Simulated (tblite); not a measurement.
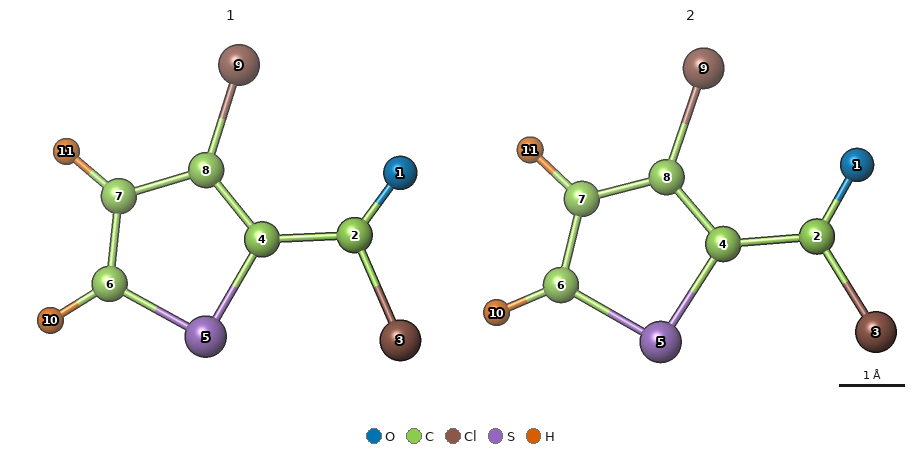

Two geometries of C$_{5}$H$_{2}$Cl$_{2}$OS, drawn at one scale. One is the start of a relaxation, the other its converged end. A ball-and-stick model, seen face on.

Level of theory: tblite, GFN2-xTB geometry optimisation, gas phase. 

### Which one is relaxed?

Structure 1 is the relaxed one. The largest move after the best rigid fit is that of Cl3, 0.27 Å. By element the largest moves are Cl 0.27 Å, H 0.25 Å, C 0.14 Å, O 0.13 Å, S 0.11 Å. Among the contacts that change: Cl3–S5 3.344 → 3.024 Å, S5–C6 1.790 → 1.708 Å, O1–C2 1.264 → 1.189 Å, C8–Cl9 1.773 → 1.700 Å. Bond angles that change, for instance: S5–C6–H10 127.3° → 119.6°, S5–C6–C7 106.5° → 113.2°, Cl3–C2–C4 117.7° → 111.5°. After 29 geometry steps the energy has fallen by 0.594 eV.

The GFN2-xTB geometry optimisation behind this (11 atoms in its input) took 0.27 s on one thread of Arm Neoverse V1, with a peak memory of 0.18 GiB. The host was shared with other jobs, which can slow a run.
